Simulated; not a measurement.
# SiGe2N at fixed geometry

The system is SiGe2N, a known structure type filled with other elements, at an estimated volume. Wanted, at the geometry given: its forces and stress, its levels, and how its atoms share the electrons.

All numbers below are computed with an electronic-structure code (DFT, PBE0, no spin polarisation, plane waves, PAW).

### Step 1. Geometry

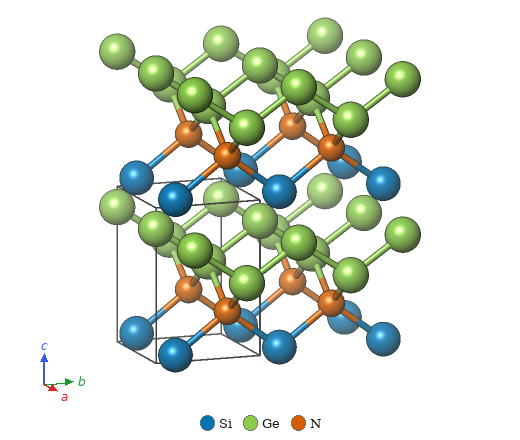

The structure slightly off an axis: silicon blue, germanium green, nitrogen orange. 2×2×2 cells are drawn.

The structure is orthorhombic, space group Pmm2 (No. 25). Conventional cell: a = 3.248 Å, b = 3.281 Å, c = 4.656 Å, α = 90.00°, β = 90.00°, γ = 90.00°. Si (site symmetry mm2) has 2 N at 2.01 Å and 2 Ge at 2.03 Å as nearest neighbours. Around Ge (site symmetry mm2) lie 2 Ge at 1.96 Å and 2 Si at 2.03 Å. Ge (site symmetry mm2) is surrounded by 2 Ge at 1.96 Å and 2 N at 2.01 Å. N (site symmetry mm2) is surrounded by 2 Ge at 2.01 Å and 2 Si at 2.01 Å.

The coordinates stand in the input below.

### Step 2. The run

input.yaml reads:

```yaml
crystal:
  lattice:
    - [3.280977, 0.0, 0.0]
    - [0.0, 3.247752, 0.0]
    - [0.0, 0.0, 4.655535]
  atoms:
    - { symbol: Si, position: [0.5, 0.0, 0.124] }
    - { symbol: Ge, position: [0.0, 0.0, 0.866] }
    - { symbol: Ge, position: [0.0, 0.5, 0.631] }
    - { symbol: "N", position: [0.5, 0.5, 0.38] }
kpoints:
  mp_grid: { grid: [4, 4, 3], shift: [0, 0, 0] }
magnetization:
  spin_polarized: false
scf:
  occupations: { method: fermi_dirac }
hamiltonian:
  pseudopotentials: { kind: paw }
  xc: pbe0
basis:
  ecutwfc: 420
  fft_grid_basis: typed
output:
  forces: true
  stress: true
  eigenvalues: true
  bader: true
  populations: true
  elf: true
  write_potential: true
  volumetric_format: npy
  dos:
    e_range: [-12, 8]
    de: 0.05
    projected: { site_lists: { Ge: [Ge], "N": ["N"], Si: [Si] } }
```

Log:

```text
Warning: output.stress: scf.convergence.dr2_threshold = 1e-7 eV (the SCF's general default) is looser than the 4e-10 eV advised for a printed stress (1e-10 eV for each atom of the cell: 4). What an SCF threshold leaves in a stress goes as its square root, and in the free energy as the threshold itself, and one threshold admits the most on a small cell: of the crystals measured, under no hybrid functional and no lock of the moments, on runs that ended without the residual-converged pass, on stresses that held no estimate of that error, the worst erred by over 100 MPa in a component at 1e-7 eV an atom and by under 5 at 1e-10. Set scf.convergence.dr2_threshold to 4e-10 eV or tighter. The threshold is an SCF's pass mark: one that does not reach it within its budget of iterations ends unconverged, or closes short of it on a stop that the run arms, and scf.convergence.dr2_threshold's page says what that costs each kind of run
Warning: output.stress: scf.exx.energy_threshold = 1e-6 eV is looser than the 4e-8 eV advised for a stress under a hybrid functional (1e-8 eV for each atom of the cell: 4). Every SCF of the exchange loop can meet its threshold on dr2 while the loop round them stops early: no threshold on dr2 bounds what that leaves in the stress. Set scf.exx.energy_threshold to 4e-8 eV or tighter. The threshold is the loop's pass mark: a loop that does not reach it within its budget of cycles ends unconverged, and scf.exx.energy_threshold's page has the law
Warning: RAYON_NUM_THREADS=2 ignored (pool sized by the plan → 2); use --threads N
Engine: dft, x86_64-unknown-linux-gnu
Pseudopotentials: kind: paw
Pseudopotential: Si, paw, valence charge 4, recommended cutoff 420 eV (normal), Si.paw
Pseudopotential: Ge, paw, valence charge 14, recommended cutoff 420 eV (normal), Ge.paw
Pseudopotential: N, paw, valence charge 5, recommended cutoff 420 eV (normal), N.paw
Functional definition: PBE0
  parameter a = 0.25
  parameter kappa = 0.804
  parameter beta = 0.06672455060314922
  exchange = (1 - a)*pbe_x(kappa = kappa, mu = beta*pi^2/3) + a*exact_x
  correlation = pbe_c(beta = beta)
Crystal: 4 atoms, lattice volume = 49.608 Å³
Basis set: ecut = 420 eV, 999 PW (Γ), exchange–correlation on 48×48×64 points (8 copies of the dense FFT grid, shifted against one another)
Bands: 23, of which v1, the nominal top of the filled ones, is band 19 counted from 1 (18 counted from 0)
Symmetry: 4 space group operations
Space group: Pmm2 (ITA 25), of the structure as read, at distance tolerance 3.7e-5 Å
k-points: 18 of 48 (time reversal used)
Non-local potential: Si, projectors of the file, l = 0: 2, l = 1: 2, l = 2: 2
Non-local potential: Ge, projectors of the file, l = 0: 2, l = 1: 2, l = 2: 3, l = 3: 1
Non-local potential: N, projectors of the file, l = 0: 2, l = 1: 2, l = 2: 1
PAW form: soft (Blöchl's): semilocal exchange-correlation on the pseudo side does not see the compensation charge
PAW frozen core: Si, regenerated for the run's functional, and the local potential with it (the file was generated under x = pbe(κ = 0.804, μ = 0.2195149727645171), c = pbe(β = 0.06672455060314922))
PAW frozen core: Ge, regenerated for the run's functional, and the local potential with it (the file was generated under x = pbe(κ = 0.804, μ = 0.2195149727645171), c = pbe(β = 0.06672455060314922))
PAW frozen core: N, regenerated for the run's functional, and the local potential with it (the file was generated under x = pbe(κ = 0.804, μ = 0.2195149727645171), c = pbe(β = 0.06672455060314922))
PAW one-centre angular grid: Si, 110 points (default); XC on 64 Gauss nodes
PAW one-centre angular grid: Ge, 590 points (default); XC on 64 Gauss nodes
PAW one-centre angular grid: N, 110 points (default); XC on 64 Gauss nodes
Initial density: superposition of atomic densities (neutral atoms: chi_scale 0, normalization atom), corrected by the library's trained network
Initial wavefunctions: pseudopotential atomic-orbital guess
Functional: x = pbe(κ = 0.804, μ = 0.2195149727645171), c = pbe(β = 0.06672455060314922), warm-up for x = 0.75 pbe(κ = 0.804, μ = 0.2195149727645171) + 0.25 exact, c = pbe(β = 0.06672455060314922)
SCF iter   1: F=—  HF=-9602.947567 eV  |F-HF|=—  |Δ(HF+E_count)|=         —  Δρ=6.15e-3  dr2=3.47e-2  ethr=1.77e-3  ⟨swp⟩=6.3  Hψ=1793  notcnv=0
preconditioner: auto → Kerker (q_TF=auto, 2.598 Å⁻¹)  [metal: Δε(μ)=0.241 eV  Ē_g=21.011 eV  σ=0.100 eV  W_gap=0.46  n_scr=14 (ndim 8)  ℏωp=32.1 eV  f_vac=0.000  D(μ)=1.03/eV (n_scr^D=6)]
SCF iter   2: F=—  HF=-9602.942991 eV  |F-HF|=—  |Δ(HF+E_count)|=   4.58e-3  Δρ=3.83e-3  dr2=1.50e-2  ethr=9.37e-5  ⟨swp⟩=2.6  Hψ=793  notcnv=0  defer=3
iter 3 solved again at ethr=2.55e-6 eV; its pass at ethr=4.06e-5 eV (dr2=9.42e-4 eV) is discarded
SCF iter   3: F=—  HF=-9602.939501 eV  |F-HF|=—  |Δ(HF+E_count)|=   3.49e-3  Δρ=1.13e-3  dr2=9.28e-4  ethr=2.55e-6  ⟨swp⟩=2.5  Hψ=1674  notcnv=0
SCF iter   4: F=—  HF=-9602.939276 eV  |F-HF|=—  |Δ(HF+E_count)|=   2.26e-4  Δρ=5.13e-4  dr2=1.48e-4  ethr=2.51e-6  ⟨swp⟩=3.1  Hψ=906  notcnv=0
SCF iter   5: F=—  HF=-9602.939292 eV  |F-HF|=—  |Δ(HF+E_count)|=   1.66e-5  Δρ=1.82e-4  dr2=2.37e-5  ethr=3.99e-7  ⟨swp⟩=3.1  Hψ=899  notcnv=0
SCF iter   6: F=—  HF=-9602.939289 eV  |F-HF|=—  |Δ(HF+E_count)|=   3.42e-6  Δρ=7.59e-5  dr2=2.89e-6  ethr=6.41e-8  ⟨swp⟩=3.1  Hψ=1055  notcnv=0
SCF iter   7: F=—  HF=-9602.939288 eV  |F-HF|=—  |Δ(HF+E_count)|=   6.84e-7  Δρ=2.35e-5  dr2=2.82e-7  ethr=7.81e-9  ⟨swp⟩=3.2  Hψ=1076  notcnv=0
SCF iter   8: F=—  HF=-9602.939288 eV  |F-HF|=—  |Δ(HF+E_count)|=   2.42e-8  Δρ=1.07e-5  dr2=7.03e-8  ethr=7.63e-10  ⟨swp⟩=3.1  Hψ=997  notcnv=0
SCF iter   9: F=—  HF=-9602.939288 eV  |F-HF|=—  |Δ(HF+E_count)|=   3.13e-8  Δρ=4.99e-6  dr2=1.50e-8  ethr=1.90e-10  ⟨swp⟩=3.1  Hψ=1057  notcnv=0
SCF iter  10: F=—  HF=-9602.939288 eV  |F-HF|=—  |Δ(HF+E_count)|=   1.95e-9  Δρ=1.39e-6  dr2=1.91e-9  ethr=4.06e-11  ⟨swp⟩=3.1  Hψ=805  notcnv=0
SCF iter  11: F=-9602.939288 eV  HF=-9602.939288 eV  |F-HF|=6.91e-11  |Δ(HF+E_count)|=  3.71e-10  Δρ=4.26e-7  dr2=1.51e-10  ethr=5.17e-12  ⟨swp⟩=3.2  Hψ=903  notcnv=0
SCF 1 converged in 11 iterations: F = -9602.939288 eV  dr2 = 1.51e-10
Initial density: handed on by an earlier stage of this run
Initial wavefunctions: those handed on with the density
Functional: x = 0.75 pbe(κ = 0.804, μ = 0.2195149727645171) + 0.25 exact, c = pbe(β = 0.06672455060314922)
Frozen-core exchange: fock
iter 1 solved again at ethr=5.63e-5 eV; its pass at ethr=1.00e-1 eV (dr2=2.08e-2 eV) is discarded
SCF iter   1: F=—  HF=-9605.163947 eV  |F-HF|=—  |Δ(HF+E_count)|=         —  Δρ=1.19e-2  dr2=3.05e-2  ethr=5.63e-5  ⟨swp⟩=5.0  Hψ=2388  notcnv=0
preconditioner: auto → none  [insulator: Δε(μ)=0.442 eV  Ē_g=24.830 eV  σ=0.100 eV  W_gap=0.50  n_scr=14 (ndim 8)  ℏωp=32.1 eV  f_vac=0.000  D(μ)=0.49/eV (n_scr^D=0)]
SCF iter   2: F=—  HF=-9605.143443 eV  |F-HF|=—  |Δ(HF+E_count)|=   2.05e-2  Δρ=3.26e-3  dr2=5.28e-3  ethr=5.63e-5  ⟨swp⟩=3.0  Hψ=1131  notcnv=0
preconditioner: auto → Kerker (q_TF=auto, 2.598 Å⁻¹)  [metal: Δε(μ)=0.422 eV  Ē_g=24.611 eV  σ=0.100 eV  W_gap=0.50  n_scr=14 (ndim 8)  ℏωp=32.1 eV  f_vac=0.000  D(μ)=0.49/eV (n_scr^D=0)]
SCF iter   3: F=—  HF=-9605.142743 eV  |F-HF|=—  |Δ(HF+E_count)|=   7.00e-4  Δρ=2.08e-3  dr2=3.36e-3  ethr=8.55e-6  ⟨swp⟩=2.0  Hψ=755  notcnv=0
SCF iter   4: F=—  HF=-9605.142339 eV  |F-HF|=—  |Δ(HF+E_count)|=   4.04e-4  Δρ=3.75e-4  dr2=2.07e-3  ethr=3.53e-6  ⟨swp⟩=2.9  Hψ=781  notcnv=0
SCF iter   5: F=—  HF=-9605.158540 eV  |F-HF|=—  |Δ(HF+E_count)|=   1.62e-2  Δρ=1.17e-3  dr2=4.34e-4  ethr=3.25e-7  ⟨swp⟩=4.8  Hψ=1543  notcnv=0
SCF iter   6: F=—  HF=-9605.158340 eV  |F-HF|=—  |Δ(HF+E_count)|=   2.00e-4  Δρ=1.48e-4  dr2=5.82e-5  ethr=3.25e-7  ⟨swp⟩=3.0  Hψ=1089  notcnv=0
SCF iter   7: F=—  HF=-9605.158336 eV  |F-HF|=—  |Δ(HF+E_count)|=   3.58e-6  Δρ=5.52e-5  dr2=4.92e-5  ethr=3.01e-8  ⟨swp⟩=3.0  Hψ=916  notcnv=0
SCF iter   8: F=—  HF=-9605.158662 eV  |F-HF|=—  |Δ(HF+E_count)|=   3.26e-4  Δρ=1.69e-4  dr2=1.24e-5  ethr=5.31e-9  ⟨swp⟩=5.0  Hψ=1626  notcnv=0
SCF iter   9: F=-9605.158657 eV  HF=-9605.158658 eV  |F-HF|=7.81e-7  |Δ(HF+E_count)|=   3.98e-6  Δρ=2.84e-5  dr2=2.49e-6  ethr=5.31e-9  ⟨swp⟩=3.4  Hψ=1103  notcnv=0
SCF 2 stopped early in 9 iterations: F = -9605.158657 eV  dr2 = 2.49e-6
  Residual-converged pass: ⟨swp⟩=3.1  Hψ=1007  notcnv=0  max |occ|·‖R‖ = 6.4e-6 eV (tolerance 6.7e-6 eV)  dr2=2.49e-6  dr2_onsite=1.66e-7  max |Δocc| = 7.0e-11
hybrid outer 1: dexx = +1.881e-2 eV, tail = 7.52e-5 eV
Frozen-core exchange: fock
SCF iter   1: F=—  HF=-9605.158377 eV  |F-HF|=—  |Δ(HF+E_count)|=         —  Δρ=8.68e-5  dr2=2.99e-5  ethr=1.02e-6  ⟨swp⟩=3.8  Hψ=895  notcnv=0
preconditioner: auto → none  [insulator: Δε(μ)=0.554 eV  Ē_g=24.658 eV  σ=0.100 eV  W_gap=0.50  n_scr=14 (ndim 8)  ℏωp=32.1 eV  f_vac=0.000  D(μ)=0.45/eV (n_scr^D=0)]
SCF iter   2: F=—  HF=-9605.158377 eV  |F-HF|=—  |Δ(HF+E_count)|=   1.28e-7  Δρ=3.65e-5  dr2=2.69e-5  ethr=1.05e-8  ⟨swp⟩=4.0  Hψ=1186  notcnv=0
SCF iter   3: F=—  HF=-9605.158839 eV  |F-HF|=—  |Δ(HF+E_count)|=   4.63e-4  Δρ=4.88e-5  dr2=1.83e-6  ethr=1.36e-9  ⟨swp⟩=4.1  Hψ=1402  notcnv=0
SCF iter   4: F=—  HF=-9605.158839 eV  |F-HF|=—  |Δ(HF+E_count)|=   5.73e-7  Δρ=1.58e-5  dr2=3.26e-7  ethr=1.36e-9  ⟨swp⟩=3.2  Hψ=1026  notcnv=0
SCF iter   5: F=—  HF=-9605.158839 eV  |F-HF|=—  |Δ(HF+E_count)|=   2.73e-8  Δρ=4.00e-6  dr2=2.42e-7  ethr=2.33e-10  ⟨swp⟩=3.0  Hψ=1035  notcnv=0
SCF iter   6: F=—  HF=-9605.158840 eV  |F-HF|=—  |Δ(HF+E_count)|=   1.68e-6  Δρ=1.07e-5  dr2=5.08e-8  ethr=1.89e-11  ⟨swp⟩=4.9  Hψ=1536  notcnv=0  defer=1
SCF iter   7: F=—  HF=-9605.158840 eV  |F-HF|=—  |Δ(HF+E_count)|=   1.73e-8  Δρ=2.38e-6  dr2=9.25e-9  ethr=1.89e-11  ⟨swp⟩=3.9  Hψ=1057  notcnv=0
SCF iter   8: F=—  HF=-9605.158840 eV  |F-HF|=—  |Δ(HF+E_count)|=   1.37e-9  Δρ=5.26e-7  dr2=6.94e-9  ethr=6.00e-12  ⟨swp⟩=3.0  Hψ=1051  notcnv=0
Mixer restart at iter 8: flushing history
SCF iter   9: F=-9605.158840 eV  HF=-9605.158840 eV  |F-HF|=8.13e-10  |Δ(HF+E_count)|=   4.08e-8  Δρ=2.21e-6  dr2=1.75e-9  ethr=1.00e-12  ⟨swp⟩=5.1  Hψ=1411  notcnv=0
SCF 3 converged in 9 iterations: F = -9605.158840 eV  dr2 = 1.75e-9
  Residual-converged pass: ⟨swp⟩=2.0  Hψ=577  notcnv=0  max |occ|·‖R‖ = 1.1e-6 eV (tolerance 1.1e-6 eV)  dr2=1.75e-9  dr2_onsite=7.43e-11  max |Δocc| = 1.4e-14
hybrid outer 2: dexx = +1.457e-6 eV, tail = 4.88e-8 eV, Δε = 4.53e-3 eV (about 1.68e-4 eV left of the loop's levels), ΔF = 5.42e-3 eV/Å (tail 9.14e-4)
hybrid SCF converged: 2 outer / 18 inner (+11 warm-up), last move |dexx| = 1.46e-6 eV, tail = 4.88e-8 eV
Stability not checked: this state was not tested for a lower state beside it, because the functional holds exact exchange (a hybrid, or Hartree-Fock), whose exchange loop this test does not read (fock_operator; see scf.lower_state_search)
Free energy (F): -9605.158840 eV
Frozen-core exchange: fock
Harris-Foulkes:  -9605.158840 eV  (|F-HF|=8.13e-10)
Internal energy: -9605.145248 eV  (E = F + TS)
E sigma→0 (E₀):  -9605.152044 eV
Entropy (-TS):   -0.013592 eV (-3.398 meV/atom)
Fermi energy:    14.310785 eV
--- Per-component energies (eV) ---
  E_band       = -239.879243
  E_kinetic    = 414.089989
  E_local      = -5116.236868  (includes V_loc(G=0)·N_el)
  E_nonlocal   = 918.587618
  E_hartree    = 2284.212531
  E_xc         = -213.812697
  E_vxc        = -205.976631  (∫ρ·V_xc dr)
  E_exx        = -145.057482  (= α·E_x^exact, valence–valence)
  E_paw        = -4600.985830  (= ΣΔE_a)
  E_vpaw       = -528.654096  (= ΣTr[D̂ρ^β])
  E_aug_tail   = 0.000722  (compensation charges beyond the density's cutoff)
  E_ewald      = -3145.058710
  E_core_change = -0.884521  (= ΣΔE_core)
  E_smearing   = -0.013592  (= −TS)
  E_closure    = 0.000000  (closes the sum)
  Σ components = -9605.158840   (vs F -9605.158840, Δ=1.82e-12)
--- Forces (eV/Å), atoms counted from 1 ---
  atom   1  Si    -0.00000000     0.00000000     7.63694641
  atom   2  Ge    -0.00000000     0.00000000     4.60799827
  atom   3  Ge     0.00000000    -0.00000000   -10.38767495
  atom   4  N      0.00000000    -0.00000000    -1.85736150
  max |Σ_I F_I| component: 9.18e-5 eV/Å
--- Stress (GPa, compression-positive) ---
       59.785282      -0.000000      -0.000000
       -0.000000      85.642213       0.000000
       -0.000000       0.000000      61.365459
  P = ⅓ Tr σ = 68.9310 GPa (689.310 kbar)
--- Band table (eV; the first three rows and the last of 18) ---
  k-point 0: bands = ["-16.5319", "-16.2817", "-16.1880", "-16.0739", "-15.9903", "-15.4781", "-15.3981", "-15.2955", "-15.2712", "-15.1474", "-7.1697", "-2.1106", "1.6694", "6.8495", "6.9306", "10.5802", "11.4512", "11.5145", "11.5552", "15.6988", "18.1672", "18.3164", "18.4160"]
  k-point 1: bands = ["-16.5304", "-16.2815", "-16.1882", "-16.0737", "-15.9898", "-15.4793", "-15.3981", "-15.2933", "-15.2714", "-15.1497", "-6.7158", "-3.6758", "3.9324", "7.3144", "7.3405", "8.1294", "10.3214", "10.4416", "13.3239", "16.3532", "17.2576", "19.4322", "19.7682"]
  k-point 2: bands = ["-16.5893", "-16.3191", "-16.0887", "-16.0294", "-16.0084", "-15.4649", "-15.4396", "-15.3298", "-15.2921", "-15.0638", "-6.5522", "-1.8376", "1.9945", "4.8197", "7.3756", "7.6831", "9.0554", "11.5254", "13.3821", "17.5470", "17.8688", "18.7447", "19.4836"]
  k-point 17: bands = ["-16.5070", "-16.4538", "-16.1182", "-16.0774", "-15.9324", "-15.4278", "-15.3884", "-15.3623", "-15.1603", "-15.1362", "-4.5248", "1.1280", "1.3895", "2.6830", "5.4860", "5.7846", "5.9245", "6.6229", "13.4530", "17.6883", "17.8446", "18.5248", "20.0682"]
--- Löwdin populations: 4 sites ---
  site symbol       q [e]
     0     Si      3.3514
     1     Ge     14.1658
     2     Ge     13.4324
     3      N      5.8226
  spilling = 0.006157 (of n_electrons = 37.000000)
--- Bader charges: 4 sites ---
  site symbol  charge [e]  shift [e]
     0     Si      2.3181     0.0244
     1     Ge     -1.3255     0.0214
     2     Ge      0.8719     0.0024
     3      N     -1.8645     0.0006
  estimated error of the sums over rays = 6.4e-4 e
```

Run time: 89 s. Hardware: 2 threads of an x86-64 CPU, shared host; peak memory 0.95 GiB.

### Step 3. Forces on the atoms, stress on the cell

Sizes of the largest forces and where they point against the nearest neighbour:

```csv
atom,force (eV/Å),nearest,distance (Å),direction
Ge3,10.388,Ge2,1.96,(others are as near)
Si1,7.637,N4,2.01,(others are as near)
Ge2,4.608,Ge3,1.96,(others are as near)
N4,1.857,Ge3,2.01,(others are as near)
```

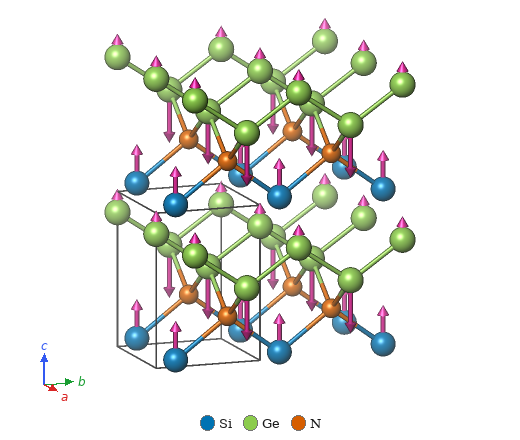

Forces as arrows; the longest is 10.39 eV/Å.

Principal stresses (compression positive): 59.79, 61.37, 85.64 GPa; their mean, the pressure, is 68.93 GPa.

### Step 4. States by energy

States per cell by energy window, from dos.tsv and pdos.tsv (tetrahedra; eV from the Fermi level):

| from | to | total | Ge s | Ge p | N p | Si s | Si p |
| --- | --- | --- | --- | --- | --- | --- | --- |
| -8.0 | -7.0 | 2.16 | 0.09 | 0.79 | 0.84 | 0.07 | 0.33 |
| -7.0 | -6.0 | 1.77 | 0.05 | 0.60 | 0.79 | 0.03 | 0.26 |
| -6.0 | -5.0 | 1.30 | 0.02 | 0.57 | 0.46 | 0.01 | 0.22 |
| -5.0 | -4.0 | 0.95 | 0.01 | 0.49 | 0.26 | 0.01 | 0.16 |
| -4.0 | -3.0 | 0.75 | 0.00 | 0.49 | 0.10 | 0.00 | 0.14 |
| -3.0 | -2.0 | 0.06 | 0.00 | 0.03 | 0.01 | 0.00 | 0.01 |
| -2.0 | -1.0 | 0.10 | 0.00 | 0.03 | 0.01 | 0.00 | 0.03 |
| -1.0 | 0.0 | 0.71 | 0.06 | 0.19 | 0.09 | 0.04 | 0.18 |
| 0.0 | 1.0 | 0.90 | 0.08 | 0.23 | 0.10 | 0.07 | 0.24 |
| 1.0 | 2.0 | 0.37 | 0.05 | 0.09 | 0.05 | 0.03 | 0.09 |
| 2.0 | 3.0 | 1.85 | 0.25 | 0.53 | 0.26 | 0.15 | 0.33 |

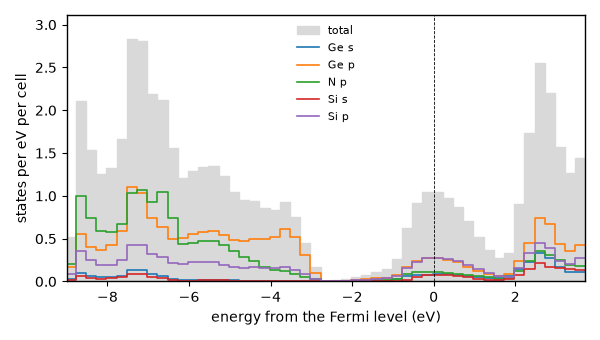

Total and projected density of states, in bins of 0.25 eV.

### Step 5. Atomic charges

Gathered by element (positive charge: electrons given up):

```
element  atoms  Bader charge (e)  Bader volume (Å³)  Löwdin charge (e)
     Si      1             +2.32                6.5              +0.65
     Ge      2    -1.33 to +0.87       11.6 to 17.8     -0.17 to +0.57
      N      1             -1.86               13.8              -0.82
```

Löwdin charges rest on a small set of atomic orbitals that misses 0.6 % of the electrons, so they need not add up to the cell's charge and can differ from Bader's even in sign.

### Step 6. Fields in real space

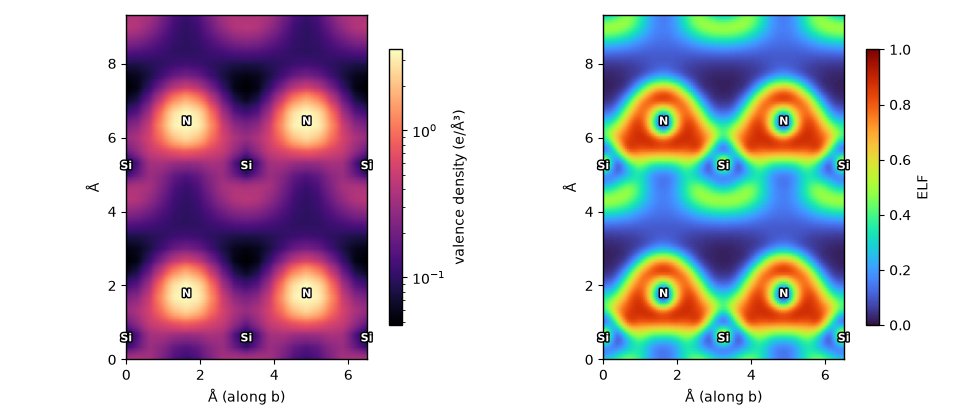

Valence density (left, log scale) and ELF (right) in the plane spanned by b and c at height 0.500 along a (axes of the input's cell); atoms within 0.2 Å are lettered, 2×2 cells. Near the nuclei they are pseudo-fields.

Along short contacts, where the density is least:

| contact | length (Å) | minimum at (fraction) | density (e/Å³) | ELF |
| --- | --- | --- | --- | --- |
| Ge2–Ge3 | 1.958 | deep in a PAW sphere | – | – |
| Ge3–N4 | 2.014 | deep in a PAW sphere | – | – |
| Si1–N4 | 2.014 | no inner minimum | – | – |
| Si1–Ge2 | 2.033 | no inner minimum | – | – |

### Step 7. Summary of results

| quantity | value |
| --- | --- |
| largest force | 10.388 eV/Å on Ge3 |
| pressure | 68.9 GPa |
| character | metal |
| density of states, mean within 0.25 eV of the Fermi level | 1.1 per eV per cell |
| Bader charges | Si +2.32, Ge -1.33 to +0.87, N -1.86 e |

The cell is metallic; within 0.25 eV of the Fermi level the density of states averages 1.1 per eV per cell, mostly Si p (26 %), Ge p (26 %) and N s (12 %). Forces reach 10.4 eV/Å, so the geometry is far from rest and the levels are not those of the relaxed cell. With forces up to 10.39 eV/Å (on Ge3), a relaxation would move the atoms. The geometry is far from any minimum; its shortest contact is 1.96 Å. The pressure of 68.9 GPa says the cell is too small, and unequal principal stresses would change its shape. Si loses most charge (+2.32 e on average) and N gains most (-1.86 e).

Keep in mind: an odd count of electrons without spin polarisation forces a partly filled band; hybrid functional on a coarse k mesh, so gap or metal on the mesh may not be true; atoms or cell far from equilibrium; the exchange threshold is loose for a stress; the SCF threshold is loose for a stress.
